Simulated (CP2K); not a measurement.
# CH7BGe (SMILES C[BH][GeH3]) at AM1

Aim: the vertical ionisation energy of CH7BGe at AM1, from 2 runs. 

The results are computed with CP2K 2026.2.

3 further runs of the same task are left out: 3 set aside as unsound or not needed.

**1. Starting point**

The species is CH7BGe (10 atoms), meant as a singlet with charge 0. SMILES: `C[BH][GeH3]`. Geometry: relaxed at PBE0-D4/def2-TZVP.

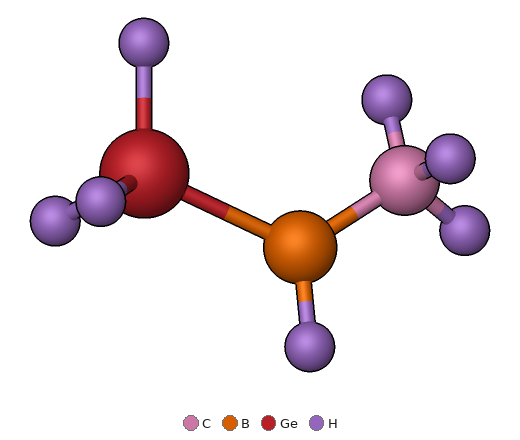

The structure, seen from a chosen angle (carbon pink, boron orange, germanium red, hydrogen purple).

**2. The energy at AM1**

The input, gas.inp:

```
&GLOBAL
  PROJECT gas
  RUN_TYPE ENERGY
  PRINT_LEVEL MEDIUM
&END GLOBAL

&FORCE_EVAL
  METHOD QUICKSTEP
  &DFT
    &QS
      METHOD AM1
      EPS_DEFAULT 1.0E-10
      &SE
        &COULOMB
          CUTOFF [angstrom] 50
          RC_RANGE [angstrom] 0
        &END COULOMB
        &EXCHANGE
          CUTOFF [angstrom] 50
          RC_RANGE [angstrom] 0
        &END EXCHANGE
      &END SE
    &END QS
    # isolated system
    &POISSON
      PERIODIC NONE
      POISSON_SOLVER ANALYTIC
    &END POISSON
    # self-consistent field
    &SCF
      SCF_GUESS ATOMIC
      EPS_SCF 1.0E-07
      MAX_SCF 50
      &OT
        MINIMIZER DIIS
        PRECONDITIONER FULL_ALL
      &END OT
      &OUTER_SCF
        EPS_SCF 1.0E-07
        MAX_SCF 5
      &END OUTER_SCF
    &END SCF
    &PRINT
      &MOMENTS
        PERIODIC F
        REFERENCE COM
        MAX_MOMENT 1
      &END MOMENTS
      &MO_CUBES
        NLUMO 3
        NHOMO -1
        WRITE_CUBE F
      &END MO_CUBES
      &HIRSHFELD OFF
      &END HIRSHFELD
    &END PRINT
  &END DFT
  &SUBSYS
    &CELL
      ABC 20.6 20.1 20
      PERIODIC NONE
    &END CELL
    &COORD
      SCALED T
      C    0.42547330   0.55388308   0.46074000
      B    0.48359951   0.50557463   0.45374000
      Ge   0.53822087   0.47265920   0.53380500
      H    0.38851699   0.54893284   0.42187500
      H    0.44799757   0.60310199   0.45224500
      H    0.40286165   0.55640547   0.51001500
      H    0.50009951   0.48772886   0.39907500
      H    0.52885680   0.39689801   0.54214000
      H    0.51967233   0.50528109   0.60092500
      H    0.61148301   0.48391791   0.52283000
    &END COORD
  &END SUBSYS
&END FORCE_EVAL
```

Started as:

```bash
$ OMP_NUM_THREADS=1 cp2k.psmp gas.inp > gas.out
```

The log of the run, cut to the lines that bear on the results:

```text
CP2K| version string:                                       CP2K version 2026.2
[...]
 GLOBAL| Method name                                                        CP2K
[...]
 GLOBAL| Run type                                                         ENERGY
[...]
                             - Atoms:                                         10
[...]
                             - Spherical basis functions:                     19
[...]
 Number of electrons:                                                         18
[...]
     1 OT DIIS     0.15E+00    0.0     0.48126074        -9.9674605053 -9.97E+00
[...]
    10 OT DIIS     0.15E+00    0.0     0.00000007       -13.7652244713 -3.38E-13
  *** SCF run converged in    10 steps ***
  Core-core repulsion energy [eV]:                            777.47263132904129
  Core Hamiltonian energy [eV]:                              -543.02287832347974
  Two-electron integral energy [eV]:                        -1218.04111993169226
  Electronic energy [eV]:                                   -1152.04343828932588
  Total energy [eV]:                                         -374.57080696028447
  Atomic reference energy [eV]:                               376.00811034783089
  Heat of formation [kcal/mol]:                                33.14500614353722
[...]
 SE_DIPOLE| Moment [Debye]          0.81516616      -0.75195523       0.60645890
 SE_DIPOLE| Derivative [a.u.]       0.00000000       0.00000000       0.00000000
 *** WARNING in qs_scf_post_se.F:140 :: Printing of MO cube files not ***
 *** implemented for Semi-Empirical method.                           ***
 ENERGY| Total FORCE_EVAL ( QS ) energy [hartree]            -13.765224471302865
[...]
```

It took 0.54 s on 1 thread of Arm Neoverse V2, shared host.

**3. The doublet cation, same level**

The input, mol.inp:

```
&GLOBAL
   PROJECT mol
   RUN_TYPE ENERGY
   PRINT_LEVEL MEDIUM
&END GLOBAL

&FORCE_EVAL
   METHOD QUICKSTEP
   &DFT
      CHARGE 1
      MULTIPLICITY 2
      UNRESTRICTED_KOHN_SHAM T
      &QS
         METHOD AM1
         EPS_DEFAULT 1.0E-10
         &SE
            &COULOMB
               CUTOFF [angstrom] 50
               RC_RANGE [angstrom] 0
            &END COULOMB
            &EXCHANGE
               CUTOFF [angstrom] 50
               RC_RANGE [angstrom] 0
            &END EXCHANGE
         &END SE
      &END QS
      &POISSON
         PERIODIC NONE
         POISSON_SOLVER ANALYTIC
      &END POISSON
      &SCF
         SCF_GUESS ATOMIC
         EPS_SCF 1.0E-07
         MAX_SCF 50
         &OT ON
            MINIMIZER DIIS
            PRECONDITIONER FULL_ALL
         &END OT
         &OUTER_SCF
            EPS_SCF 1.0E-07
            MAX_SCF 5
         &END OUTER_SCF
      &END SCF
      &PRINT
         &MOMENTS
            PERIODIC F
            REFERENCE COM
            MAX_MOMENT 1
         &END MOMENTS
         &MO_CUBES
            NLUMO 3
            NHOMO -1
            WRITE_CUBE F
         &END MO_CUBES
         &HIRSHFELD OFF
         &END HIRSHFELD
      &END PRINT
   &END DFT
   &SUBSYS
      &CELL
         ABC [angstrom] 20.6 20.1 20
         PERIODIC NONE
      &END CELL
      &COORD
         SCALED T
         C    0.42547330   0.55388308   0.46074000
         B    0.48359951   0.50557463   0.45374000
         Ge   0.53822087   0.47265920   0.53380500
         H    0.38851699   0.54893284   0.42187500
         H    0.44799757   0.60310199   0.45224500
         H    0.40286165   0.55640547   0.51001500
         H    0.50009951   0.48772886   0.39907500
         H    0.52885680   0.39689801   0.54214000
         H    0.51967233   0.50528109   0.60092500
         H    0.61148301   0.48391791   0.52283000
      &END COORD
   &END SUBSYS
&END FORCE_EVAL
```

Started as:

```bash
$ OMP_NUM_THREADS=1 cp2k.psmp mol.inp > mol.out
```

The log of the run, cut to the lines that bear on the results:

```text
CP2K| version string:                                       CP2K version 2026.2
[...]
 GLOBAL| Method name                                                        CP2K
[...]
 GLOBAL| Run type                                                         ENERGY
[...]
                             - Atoms:                                         10
[...]
                             - Spherical basis functions:                     19
[...]
 Number of electrons:                                                          9
[...]
     1 OT DIIS     0.15E+00    0.0     0.23902924        -9.6967382781 -9.70E+00
[...]
    28 OT DIIS     0.15E+00    0.0     0.00000008       -13.4123568057 -1.16E-12
  *** SCF run converged in    28 steps ***
  Core-core repulsion energy [eV]:                            777.47263132904129
  Core Hamiltonian energy [eV]:                              -522.23040084568515
  Two-electron integral energy [eV]:                        -1240.42203988782421
  Electronic energy [eV]:                                   -1142.44142078959726
  Total energy [eV]:                                         -364.96878946055585
  Atomic reference energy [eV]:                               376.00811034783089
  Heat of formation [kcal/mol]:                               254.57280752244327
[...]
 SE_DIPOLE| Moment [Debye]          2.03394940      -1.42719541       3.04225228
 SE_DIPOLE| Derivative [a.u.]       0.00000000       0.00000000       0.00000000
 *** WARNING in qs_scf_post_se.F:140 :: Printing of MO cube files not ***
 *** implemented for Semi-Empirical method.                           ***
 ENERGY| Total FORCE_EVAL ( QS ) energy [hartree]            -13.412356805683753
[...]
```

Run time: 1.1 s. Hardware: 1 thread of Arm Neoverse V2, shared host.

**4. Outcome**

Level: AM1.

| quantity | value |
| --- | --- |
| singlet CH7BGe: total energy | -13.76522 Eh |
| singlet CH7BGe: dipole moment | 1.26 D |
| singlet CH7BGe: heat of formation | 33.1 kcal/mol |
| doublet cation: total energy | -13.41236 Eh |
| doublet cation: heat of formation | 254.6 kcal/mol |
| vertical ionisation energy (to the doublet cation) | 9.602 eV |

The vertical ionisation energy comes to 9.60 eV (221 kcal/mol).
